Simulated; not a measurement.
# ZnC3: one candidate structure

Where does ZnC3 go from the start given, Cu3Au (L1_2) type (Pm-3m, No. 221)?

Computed with an electronic-structure code (DFT PBE, scalar-relativistic, plane waves, PAW, unless a step's input says otherwise).

2 further runs of the same task are left out: 2 set aside as unsound or not needed.

## Step 1: Starting point

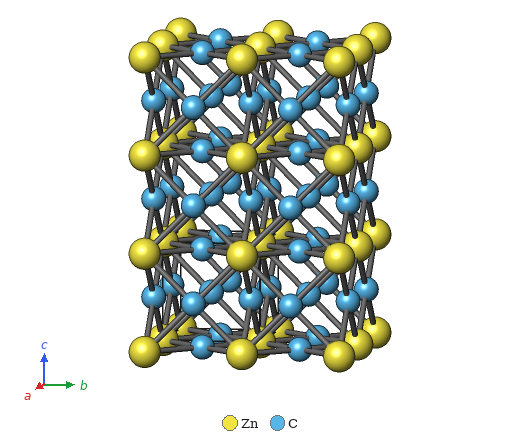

Start, viewed slightly off an axis; zinc yellow, carbon blue. 2×2×3 cells are drawn. Atoms on the faces are drawn again on the opposite ones.

As a file:

```cif
data_structure
_symmetry_space_group_name_H-M 'Pm-3m'
_symmetry_Int_Tables_number 221
_cell_length_a 3.3004
_cell_length_b 3.3004
_cell_length_c 3.3004
_cell_angle_alpha 90.000
_cell_angle_beta 90.000
_cell_angle_gamma 90.000
_cell_volume 35.95
loop_
_atom_site_label
_atom_site_type_symbol
_atom_site_symmetry_multiplicity
_atom_site_Wyckoff_symbol
_atom_site_fract_x
_atom_site_fract_y
_atom_site_fract_z
_atom_site_occupancy
Zn1 Zn 1 a 0.00000 0.00000 0.00000 1
C1 C 3 c 0.00000 0.50000 0.50000 1
```

## Step 2: Probe: one point at the start

File input.yaml:

```yaml
crystal:
  lattice:
    - [3.3003761044, 0.0, 0.0]
    - [0.0, 3.3003761044, 0.0]
    - [0.0, 0.0, 3.3003761044]
  atoms:
    - { symbol: Zn, position: [0.0, 0.0, 0.0] }
    - { symbol: C, position: [0.0, 0.5, 0.5] }
    - { symbol: C, position: [0.5, 0.0, 0.5] }
    - { symbol: C, position: [0.5, 0.5, 0.0] }
basis:
  ecutwfc: 420
kpoints:
  mp_grid: { grid: [6, 6, 6] }
hamiltonian:
  xc: pbe
scf:
  occupations: { method: gaussian, width: 0.1 }
  lower_state_search: "off"
output:
  forces: true
  stress: true
  eigenvalues: true
```

On the command line:

```
dft run input.yaml --threads 1 --pin off --max-ram 2560MiB --backend cpu --events-out ev --progress --plain --runs-dir out
```

The program printed (excerpt; [...] marks lines left out):

```text
Warning: RAYON_NUM_THREADS=1 ignored (pool sized by the plan → 1); use --threads N
[...]
Pseudopotentials: kind: paw
Pseudopotential: Zn, paw, valence charge 12, recommended cutoff 420 eV (normal), Zn.paw
Pseudopotential: C, paw, valence charge 4, recommended cutoff 420 eV (normal), C.paw
Functional definition: PBE
[...]
Crystal: 4 atoms, lattice volume = 35.949 Å³
Basis set: ecut = 420 eV, 739 PW (Γ), exchange–correlation on 48×48×48 points (8 copies of the dense FFT grid, shifted against one another)
Bands: 16, of which v1, the nominal top of the filled ones, is band 12 counted from 1 (11 counted from 0)
Symmetry: 48 space group operations
Space group: Pm-3m (ITA 221), of the structure as read, at distance tolerance 3.3e-5 Å
[...]
E sigma→0 (E₀):  -4058.791462 eV
Entropy (-TS):   -0.014750 eV (-3.688 meV/atom)
Fermi energy:    10.714254 eV
[...]
--- Forces (eV/Å), atoms counted from 1 ---
  atom   1  Zn    -0.00000000     0.00000000    -0.00000000
  atom   2  C      0.00000000    -0.00000000    -0.00000000
  atom   3  C      0.00000000    -0.00000000    -0.00000000
  atom   4  C      0.00000000     0.00000000    -0.00000000
[...]
--- Stress (GPa, compression-positive) ---
        2.034954       0.000000       0.000000
       -0.000000       2.034954       0.000000
        0.000000       0.000000       2.034954
  P = ⅓ Tr σ = 2.0350 GPa (20.350 kbar)
--- Band table (eV; the first three rows and the last of 20) ---
  k-point 0: bands = ["-5.4786", "2.2816", "2.2816", "3.6414", "3.6414", "3.6414", "5.7041", "5.7041", "5.7041", "5.8778", "5.8778", "12.1748", "12.1748", "12.1748", "13.0802", "14.9521"]
[...]
```

Run time: 0.88 s. Hardware: 1 thread of Intel Xeon 6975P-C (Granite Rapids), shared host; peak memory 0.31 GiB.

From the probe: pressure 2.0 GPa, largest force 0.00 eV/Å, gap on this mesh none (metal). The gap decides the next run's mesh: 14×14×14 points.

## Step 3: Full relaxation

Edit input.yaml of step 2 so:

```diff
@@ -13,3 +13,3 @@
 kpoints:
-  mp_grid: { grid: [6, 6, 6] }
+  mp_grid: { grid: [14, 14, 14] }
 hamiltonian:
@@ -18,3 +18,2 @@
   occupations: { method: gaussian, width: 0.1 }
-  lower_state_search: "off"
 output:
@@ -23 +22,6 @@
   eigenvalues: true
+relax:
+  adjacent_minimum: "off"
+  f_tol: 0.01
+  max_steps: 80
+  cell: { stress_tol: 0.05 }
```

On the command line:

```
dft run input.yaml --threads 1 --pin off --max-ram 2560MiB --backend cpu --events-out ev --progress --plain --runs-dir out
```

The program printed:

```text
Warning: RAYON_NUM_THREADS=1 ignored (pool sized by the plan → 1); use --threads N
Engine: dft, x86_64-unknown-linux-gnu
[... 4 set-up lines as earlier in the session ...]
  parameter kappa = 0.804
  parameter beta = 0.06672455060314922
  exchange = pbe_x(kappa = kappa, mu = beta*pi^2/3)
  correlation = pbe_c(beta = beta)
Crystal: 4 atoms, lattice volume = 35.949 Å³
Basis set: ecut = 420 eV, 739 PW (Γ), exchange–correlation on 48×48×48 points (8 copies of the dense FFT grid, shifted against one another)
Bands: 16, of which v1, the nominal top of the filled ones, is band 12 counted from 1 (11 counted from 0)
[... 2 set-up lines as earlier in the session ...]
k-points: 120 of 2744
Non-local potential: Zn, projectors of the file, l = 0: 2, l = 1: 2, l = 2: 3, l = 3: 1
Non-local potential: C, projectors of the file, l = 0: 2, l = 1: 2, l = 2: 1
PAW form: soft (Blöchl's): semilocal exchange-correlation on the pseudo side does not see the compensation charge
PAW one-centre angular grid: Zn, 590 points (default); XC on 64 Gauss nodes
PAW one-centre angular grid: C, 110 points (default); XC on 64 Gauss nodes
Initial density: superposition of atomic densities (neutral atoms: chi_scale 0, normalization atom), corrected by the library's trained network
Initial wavefunctions: pseudopotential atomic-orbital guess
Functional: x = pbe(κ = 0.804, μ = 0.2195149727645171), c = pbe(β = 0.06672455060314922)
SCF iter   1: F=—  HF=-4058.881303 eV  |F-HF|=—  |Δ(HF+E_count)|=         —  Δρ=6.89e-3  dr2=1.02e-2  ethr=1.77e-3  ⟨swp⟩=4.5  Hψ=8627  notcnv=0
preconditioner: auto → none  [metal: Δε(μ)=0.020 eV  Ē_g=8.947 eV  σ=0.100 eV  W_gap=0.11  n_scr=6 (ndim 8)  ℏωp=30.3 eV  f_vac=0.000  D(μ)=1.14/eV (n_scr^D=6)  sad-step TF]
SCF iter   2: F=—  HF=-4058.881055 eV  |F-HF|=—  |Δ(HF+E_count)|=   2.48e-4  Δρ=3.86e-3  dr2=3.62e-3  ethr=4.25e-5  ⟨swp⟩=1.1  Hψ=2990  notcnv=0
SCF iter   3: F=—  HF=-4058.880241 eV  |F-HF|=—  |Δ(HF+E_count)|=   8.14e-4  Δρ=2.75e-4  dr2=1.18e-5  ethr=1.51e-5  ⟨swp⟩=2.0  Hψ=3282  notcnv=0
SCF iter   4: F=—  HF=-4058.880256 eV  |F-HF|=—  |Δ(HF+E_count)|=   1.53e-5  Δρ=1.18e-4  dr2=5.77e-6  ethr=4.93e-8  ⟨swp⟩=2.0  Hψ=3312  notcnv=0
SCF iter   5: F=—  HF=-4058.880254 eV  |F-HF|=—  |Δ(HF+E_count)|=   1.97e-6  Δρ=2.05e-5  dr2=1.50e-7  ethr=2.40e-8  ⟨swp⟩=2.1  Hψ=3041  notcnv=0
SCF iter   6: F=-4058.880254 eV  HF=-4058.880254 eV  |F-HF|=4.88e-9  |Δ(HF+E_count)|=   6.80e-8  Δρ=7.50e-6  dr2=1.05e-8  ethr=4.17e-10  ⟨swp⟩=4.3  Hψ=6808  notcnv=0
the search or the solves at the SCF's close seem to have found levels that the self-consistency loop had missed (the run counts 3). By its estimate they hold under 1e-12 electrons; where the run keeps them, the occupations were computed again with them
SCF 1 converged in 6 iterations: F = -4058.880254 eV  dr2 = 1.05e-8
relax step   1: F+E_penalty+E_count = -4058.88025428 eV  Δ(F+E_penalty+E_count) = +0.000e0 eV  max|allowed force component| = 3.427e-30 eV/Å  Δτ_max = 0.0000 Å  P = +1.173 GPa  Ω = 35.949 Å³  (6 SCF iters, dr2 threshold 1.00e-7 eV, accepted)
Crystal: 4 atoms, lattice volume = 36.131 Å³
Initial density: handed on by an earlier stage of this run
Initial wavefunctions: those handed on with the density
iter 1 solved again at ethr=1.56e-7 eV; its pass at ethr=3.10e-3 eV (dr2=3.74e-5 eV) is discarded
SCF iter   1: F=—  HF=-4058.880650 eV  |F-HF|=—  |Δ(HF+E_count)|=         —  Δρ=3.29e-4  dr2=3.82e-5  ethr=1.56e-7  ⟨swp⟩=2.1  Hψ=11527  notcnv=0
preconditioner: auto → none  [metal: Δε(μ)=0.004 eV  Ē_g=8.944 eV  σ=0.100 eV  W_gap=0.02  n_scr=6 (ndim 8)  ℏωp=30.3 eV  f_vac=0.000  D(μ)=1.11/eV (n_scr^D=6)]
SCF iter   2: F=—  HF=-4058.880654 eV  |F-HF|=—  |Δ(HF+E_count)|=   4.56e-6  Δρ=9.24e-5  dr2=2.41e-6  ethr=1.56e-7  ⟨swp⟩=2.6  Hψ=3248  notcnv=0
iter 3 did not close the SCF: its close was put off for the readings that it lacked (scf_convergence_deferred on its scf_iter line)
SCF iter   3: F=-4058.880654 eV  HF=-4058.880654 eV  |F-HF|=1.93e-7  |Δ(HF+E_count)|=   2.77e-7  Δρ=3.56e-5  dr2=2.32e-7  ethr=1.01e-8  ⟨swp⟩=2.0  Hψ=3269  notcnv=0
iter 4 did not close the SCF: its close was put off for the readings that it lacked (scf_convergence_deferred on its scf_iter line)
SCF iter   4: F=-4058.880654 eV  HF=-4058.880654 eV  |F-HF|=4.07e-9  |Δ(HF+E_count)|=   2.08e-8  Δρ=9.83e-6  dr2=1.60e-8  ethr=9.67e-10  ⟨swp⟩=2.1  Hψ=3049  notcnv=0
iter 5 did not close the SCF: its close was put off for the readings that it lacked (scf_convergence_deferred on its scf_iter line)
SCF iter   5: F=-4058.880654 eV  HF=-4058.880654 eV  |F-HF|=6.42e-10  |Δ(HF+E_count)|=   9.95e-9  Δρ=2.35e-6  dr2=7.37e-10  ethr=6.65e-11  ⟨swp⟩=2.6  Hψ=3536  notcnv=0
SCF iter   6: F=-4058.880654 eV  HF=-4058.880654 eV  |F-HF|=3.64e-12  |Δ(HF+E_count)|=  7.10e-10  Δρ=1.64e-7  dr2=3.69e-12  ethr=3.07e-12  ⟨swp⟩=1.0  Hψ=5740  notcnv=0
SCF 2 converged in 6 iterations: F = -4058.880654 eV  dr2 = 3.69e-12
relax step   2: F+E_penalty+E_count = -4058.88065404 eV  Δ(F+E_penalty+E_count) = -3.998e-4 eV  max|allowed force component| = 3.188e-30 eV/Å  Δτ_max = 0.0000 Å  P = +0.394 GPa  Ω = 36.131 Å³  energy of the carried Pulay correction = -4.855e-4 eV  (6 SCF iters, dr2 threshold 4.00e-7 eV, accepted)
Crystal: 4 atoms, lattice volume = 36.223 Å³
iter 1 solved again at ethr=3.87e-8 eV; its pass at ethr=3.10e-3 eV (dr2=9.28e-6 eV) is discarded
SCF iter   1: F=—  HF=-4058.880509 eV  |F-HF|=—  |Δ(HF+E_count)|=         —  Δρ=1.64e-4  dr2=9.52e-6  ethr=3.87e-8  ⟨swp⟩=2.1  Hψ=11560  notcnv=0
preconditioner: auto → none  [metal: Δε(μ)=0.004 eV  Ē_g=8.928 eV  σ=0.100 eV  W_gap=0.02  n_scr=6 (ndim 8)  ℏωp=30.2 eV  f_vac=0.000  D(μ)=1.11/eV (n_scr^D=6)]
SCF iter   2: F=—  HF=-4058.880523 eV  |F-HF|=—  |Δ(HF+E_count)|=   1.41e-5  Δρ=4.67e-5  dr2=6.19e-7  ethr=3.87e-8  ⟨swp⟩=2.6  Hψ=3241  notcnv=0
iter 3 did not close the SCF: its close was put off for the readings that it lacked (scf_convergence_deferred on its scf_iter line)
SCF iter   3: F=-4058.880523 eV  HF=-4058.880523 eV  |F-HF|=4.36e-8  |Δ(HF+E_count)|=   6.83e-8  Δρ=1.74e-5  dr2=5.56e-8  ethr=2.58e-9  ⟨swp⟩=2.0  Hψ=3268  notcnv=0
iter 4 did not close the SCF: its close was put off for the readings that it lacked (scf_convergence_deferred on its scf_iter line)
SCF iter   4: F=-4058.880523 eV  HF=-4058.880523 eV  |F-HF|=3.97e-10  |Δ(HF+E_count)|=   3.77e-9  Δρ=4.85e-6  dr2=4.10e-9  ethr=2.32e-10  ⟨swp⟩=2.0  Hψ=3054  notcnv=0
iter 5 did not close the SCF: its close was put off for the readings that it lacked (scf_convergence_deferred on its scf_iter line)
SCF iter   5: F=-4058.880523 eV  HF=-4058.880523 eV  |F-HF|=1.58e-10  |Δ(HF+E_count)|=   2.12e-9  Δρ=1.17e-6  dr2=1.92e-10  ethr=1.71e-11  ⟨swp⟩=2.4  Hψ=3204  notcnv=0
SCF iter   6: F=-4058.880523 eV  HF=-4058.880523 eV  |F-HF|=2.27e-12  |Δ(HF+E_count)|=  1.75e-10  Δρ=8.33e-8  dr2=9.66e-13  ethr=1.00e-12  ⟨swp⟩=1.0  Hψ=5658  notcnv=0
SCF 3 converged in 6 iterations: F = -4058.880523 eV  dr2 = 9.66e-13
relax step   3: F+E_penalty+E_count = -4058.88052258 eV  Δ(F+E_penalty+E_count) = +1.315e-4 eV  max|allowed force component| = 1.085e-30 eV/Å  Δτ_max = 0.0000 Å  P = +0.005 GPa  Ω = 36.223 Å³  energy of the carried Pulay correction = -7.313e-4 eV  (6 SCF iters, dr2 threshold 3.87e-7 eV, accepted)
Initial wavefunctions: pseudopotential atomic-orbital guess (no wavefunctions were taken with the density)
iter 1 solved again at ethr=5.37e-8 eV; its pass at ethr=3.10e-3 eV (dr2=1.29e-5 eV) is discarded
SCF iter   1: F=—  HF=-4058.881161 eV  |F-HF|=—  |Δ(HF+E_count)|=         —  Δρ=2.85e-4  dr2=6.78e-7  ethr=5.37e-8  ⟨swp⟩=3.0  Hψ=14417  notcnv=0
preconditioner: auto → none  [metal: Δε(μ)=0.004 eV  Ē_g=8.926 eV  σ=0.100 eV  W_gap=0.02  n_scr=6 (ndim 8)  ℏωp=30.2 eV  f_vac=0.000  D(μ)=1.11/eV (n_scr^D=6)]
SCF iter   2: F=—  HF=-4058.881249 eV  |F-HF|=—  |Δ(HF+E_count)|=   8.85e-5  Δρ=1.43e-4  dr2=1.98e-7  ethr=2.82e-9  ⟨swp⟩=2.0  Hψ=2739  notcnv=0
SCF iter   3: F=—  HF=-4058.881273 eV  |F-HF|=—  |Δ(HF+E_count)|=   2.32e-5  Δρ=1.81e-5  dr2=3.32e-8  ethr=8.27e-10  ⟨swp⟩=2.1  Hψ=2691  notcnv=0
SCF iter   4: F=—  HF=-4058.881273 eV  |F-HF|=—  |Δ(HF+E_count)|=   1.85e-7  Δρ=2.57e-6  dr2=1.08e-10  ethr=1.38e-10  ⟨swp⟩=2.0  Hψ=3043  notcnv=0
iter 5 did not close the SCF: its close was put off for the readings that it lacked (scf_convergence_deferred on its scf_iter line)
SCF iter   5: F=-4058.881273 eV  HF=-4058.881273 eV  |F-HF|=5.50e-11  |Δ(HF+E_count)|=   7.18e-9  Δρ=2.50e-7  dr2=2.57e-12  ethr=1.00e-12  ⟨swp⟩=2.0  Hψ=3148  notcnv=0
SCF iter   6: F=-4058.881273 eV  HF=-4058.881273 eV  |F-HF|=4.55e-13  |Δ(HF+E_count)|=  5.55e-11  Δρ=1.69e-8  dr2=5.01e-14  ethr=1.00e-12  ⟨swp⟩=2.1  Hψ=5803  notcnv=0
SCF 4 converged in 6 iterations: F = -4058.881273 eV  dr2 = 5.01e-14
relax step   4: F+E_penalty+E_count = -4058.88127279 eV  Δ(F+E_penalty+E_count) = -7.502e-4 eV  max|allowed force component| = 4.643e-31 eV/Å  Δτ_max = 0.0000 Å  P = +0.028 GPa  Ω = 36.223 Å³  stress off target by 2.78e-2 GPa  SCF on the basis re-selected at this cell (its energy is not comparable with the rows above)  (6 SCF iters)
basis re-selected at this cell: Δ(F+E_penalty+E_count) = -7.502e-4 eV, ΔP = +0.023 GPa vs the last step (what re-selecting the basis moved, of the pressure what is left beyond the Pulay correction that the steps carried, after the strain that the cell walked since its last selection, with what the two solves' SCF thresholds leave and, on support functions, any second-order correction that the steps lacked; it is no measure of the basis error at this ecutwfc). This SCF's stress stands 2.78e-2 GPa from its target on what of the cell is left free (relax.cell.stress_tol is 5.00e-2 GPa) and its largest allowed force component is 4.64e-31 eV/Å (relax.f_tol is 1.00e-2 eV/Å): within both
SCF converged after 6 iterations
Free energy (F): -4058.881273 eV
Harris-Foulkes:  -4058.881273 eV  (|F-HF|=4.55e-13)
Internal energy: -4058.875706 eV  (E = F + TS)
E sigma→0 (E₀):  -4058.878489 eV
Entropy (-TS):   -0.005567 eV (-1.392 meV/atom)
Fermi energy:    10.598545 eV
--- Per-component energies (eV) ---
  E_band       = 94.241717
  E_kinetic    = 363.519180
  E_local      = -1774.898270  (includes V_loc(G=0)·N_el)
  E_nonlocal   = 701.969107
  E_hartree    = 718.626819
  E_xc         = -274.832547
  E_vxc        = -222.092893  (∫ρ·V_xc dr)
  E_paw        = -2121.107534  (= ΣΔE_a)
  E_vpaw       = -411.508687  (= ΣTr[D̂ρ^β])
  E_aug_tail   = -0.000360  (compensation charges beyond the density's cutoff)
  E_ewald      = -1672.152100
  E_smearing   = -0.005567  (= −TS)
  E_closure    = -0.000000  (closes the sum)
  Σ components = -4058.881273   (vs F -4058.881273, Δ=0.00e0)
--- Forces (eV/Å), atoms counted from 1 ---
  atom   1  Zn    -0.00000000     0.00000000    -0.00000000
  atom   2  C      0.00000000     0.00000000     0.00000000
  atom   3  C     -0.00000000     0.00000000     0.00000000
  atom   4  C     -0.00000000     0.00000000     0.00000000
  max |Σ_I F_I| component: 1.31e-30 eV/Å
--- Stress (GPa, compression-positive) ---
        0.027815      -0.000000      -0.000000
       -0.000000       0.027815      -0.000000
       -0.000000      -0.000000       0.027815
  P = ⅓ Tr σ = 0.0278 GPa (0.278 kbar)
--- Band table (eV; the first three rows and the last of 120) ---
  k-point 0: bands = ["-5.5190", "2.2006", "2.2006", "3.5607", "3.5607", "3.5607", "5.6270", "5.6270", "5.6270", "5.7406", "5.7406", "12.0470", "12.0470", "12.0470", "12.9387", "14.8002"]
  k-point 1: bands = ["-5.4601", "2.0747", "2.2287", "3.5207", "3.5207", "3.5615", "4.8443", "5.7129", "5.7204", "5.7204", "6.5704", "11.9819", "12.0042", "12.0042", "13.1328", "14.6771"]
  k-point 2: bands = ["-5.2838", "1.6515", "2.3108", "3.4203", "3.4203", "3.5638", "4.2282", "5.6313", "5.9810", "5.9810", "7.3831", "11.8040", "11.8473", "11.8473", "13.6643", "14.3630"]
  k-point 119: bands = ["0.3532", "0.3532", "0.3532", "3.6161", "3.7204", "3.7204", "4.1465", "4.1465", "4.1465", "4.8166", "4.8166", "4.8166", "10.2886", "15.3414", "15.3414", "15.3414"]
--- Relaxed structure (3 steps of the walk, 3 accepted, 1 SCFs on fresh bases) ---
  F+E_penalty+E_count = -4058.88127279 eV   max|allowed force component| = 4.643e-31 eV/Å   (the final SCF, on the basis selected at the relaxed cell)
  cell:  # Å, volume = 36.2230 Å³
    - [3.308729719920748, -4.814746494678034e-34, 1.8456828633711007e-34]
    - [-4.814746494678034e-34, 3.308729719920748, 0.0]
    - [1.8456828633711007e-34, 0.0, 3.308729719920748]
  atoms:
    - { symbol: Zn, position: [-2.3744654419736723e-38, 3.3242516188457227e-38, 9.497861768184934e-39] }
    - { symbol: C, position: [1.092254103300126e-37, 0.5, 0.5] }
    - { symbol: C, position: [0.5, 2.3744654419647906e-38, 0.5] }
    - { symbol: C, position: [0.5, 0.5, -6.949188246239709e-50] }
```

It took 14 s on 1 thread of Intel Xeon 6975P-C (Granite Rapids), shared host; peak memory 0.39 GiB.

The steps of the relaxation:

| step | E - E(step 1) (eV/cell) | largest force component (eV/Å) | pressure (GPa) | volume (Å³) |
| --- | --- | --- | --- | --- |
| 1 | 0.0000 | 0.0000 | 1.17 | 35.95 |
| 2 | -0.0004 | 0.0000 | 0.39 | 36.13 |
| 3 | -0.0003 | 0.0000 | 0.00 | 36.22 |
| 4 | -0.0010 | 0.0000 | 0.03 | 36.22 |

Step 1 is the start. Step 4 repeats the geometry before it on a plane-wave basis chosen anew for that cell, so its energy need not be comparable with the rows above.

|  | before | after | change |
| --- | --- | --- | --- |
| a (Å) | 3.300 | 3.309 | +0.3 % |
| b (Å) | 3.300 | 3.309 | +0.3 % |
| c (Å) | 3.300 | 3.309 | +0.3 % |
| volume (Å³/atom) | 8.99 | 9.06 | +0.8 % |
| shortest distance (Å) | 2.334 | 2.340 | +0.3 % |
| space group (0.01 Å) | Pm-3m | Pm-3m | same |

The run keeps the 48 symmetry operations of the start, so it could not have lowered the symmetry.

## Step 4: Changed: xc lda, chi_scale 0.3, ecutwfc left out

File input.yaml:

```yaml
crystal:
  lattice:
    - [3.3087297199, 0.0, 0.0]
    - [0.0, 3.3087297199, 0.0]
    - [0.0, 0.0, 3.3087297199]
  atoms:
    - { symbol: Zn, position: [0.0, 0.0, 0.0] }
    - { symbol: C, position: [0.0, 0.5, 0.5] }
    - { symbol: C, position: [0.5, 0.0, 0.5] }
    - { symbol: C, position: [0.5, 0.5, 0.0] }
kpoints:
  mp_grid: { grid: [14, 14, 14] }
hamiltonian:
  xc: lda
scf:
  occupations: { method: gaussian, width: 0.1 }
  initial_density: { chi_scale: 0.3 }
output:
  forces: true
  eigenvalues: true
  stress: true
```

On the command line:

```
dft run input.yaml --threads 1 --pin off --max-ram 2560MiB --backend cpu --events-out ev --progress --plain --runs-dir out
```

The program printed (excerpt; [...] marks lines left out):

```text
Warning: RAYON_NUM_THREADS=1 ignored (pool sized by the plan → 1); use --threads N
[...]
[... 3 set-up lines as earlier in the session ...]
Functional definition: SPW92
[...]
Crystal: 4 atoms, lattice volume = 36.223 Å³
Basis set: ecut = 420 eV, 739 PW (Γ)
[...]
  atom   4  C     -0.00000000     0.00000000     0.00000000
[...]
--- Stress (GPa, compression-positive) ---
      -10.739639       0.000000       0.000000
        0.000000     -10.739639       0.000000
        0.000000       0.000000     -10.739639
  P = ⅓ Tr σ = -10.7396 GPa (-107.396 kbar)
--- Band table (eV; the first three rows and the last of 120) ---
  k-point 0: bands = ["-5.6831", "1.9202", "1.9202", "3.1759", "3.1759", "3.1759", "5.3428", "5.3428", "5.3428", "5.6166", "5.6166", "11.7668", "11.7668", "11.7668", "12.5048", "14.4620"]
[...]
```

It took 3.4 s on 1 thread of Intel Xeon 6975P-C (Granite Rapids), shared host; peak memory 0.35 GiB.

```csv
run,ending,energy change,pressure (GPa),gap (eV),force (eV/Å),cycles,time
step 3,converged,-,0.0,0.00,0.00,-,14 s
variant,converged,not comparable,-10.7,0.00,0.00,8,3.4 s
```

A change of functional puts the total energy on another scale; the pressure goes from 0.0 to -10.7 GPa. At this fixed cell a lower pressure means that this functional prefers a smaller volume than the reference.

## Step 5: Reference for the rattle test

File input.yaml:

```yaml
crystal:
  lattice:
    - [0.0, 3.3087297199, 0.0]
    - [0.0, 0.0, 3.3087297199]
    - [6.6174594398, 0.0, 0.0]
  atoms:
    - { symbol: Zn, position: [0.0, 0.0, 0.5] }
    - { symbol: Zn, position: [0.0, 0.0, 1.0] }
    - { symbol: C, position: [0.5, 0.5, 0.0] }
    - { symbol: C, position: [0.5, 0.5, 0.5] }
    - { symbol: C, position: [0.0, 0.5, 0.25] }
    - { symbol: C, position: [0.0, 0.5, 0.75] }
    - { symbol: C, position: [0.5, 0.0, 0.25] }
    - { symbol: C, position: [0.5, 0.0, 0.75] }
basis:
  ecutwfc: 420
kpoints:
  mp_grid: { grid: [8, 8, 4] }
hamiltonian:
  xc: pbe
scf:
  occupations: { method: gaussian, width: 0.1 }
output:
  forces: true
  stress: true
  eigenvalues: true
```

On the command line:

```
dft run input.yaml --threads 1 --pin off --max-ram 2560MiB --backend cpu --events-out ev --progress --plain --runs-dir out
```

The program printed (excerpt; [...] marks lines left out):

```text
Warning: RAYON_NUM_THREADS=1 ignored (pool sized by the plan → 1); use --threads N
[...]
[... 4 set-up lines as earlier in the session ...]
[...]
Crystal: 8 atoms, lattice volume = 72.446 Å³
[...]
  atom   5  C      0.00000000     0.00000000     0.00000000
  atom   6  C      0.00000000     0.00000000     0.00000000
  atom   7  C      0.00000000     0.00000000     0.00000000
  atom   8  C      0.00000000     0.00000000     0.00000000
[...]
--- Stress (GPa, compression-positive) ---
        0.159720       0.000000       0.000000
        0.000000       0.159692      -0.000000
        0.000000       0.000000       0.159692
  P = ⅓ Tr σ = 0.1597 GPa (1.597 kbar)
--- Band table (eV; the first three rows and the last of 45) ---
[...]
```

Wall time 3.1 s (1 thread of Intel Xeon 6975P-C (Granite Rapids), shared host); peak memory 0.39 GiB.

The cell is 2 times the relaxed one, so that distortions of longer period can show.

(Part 1 of 2 ends here.)
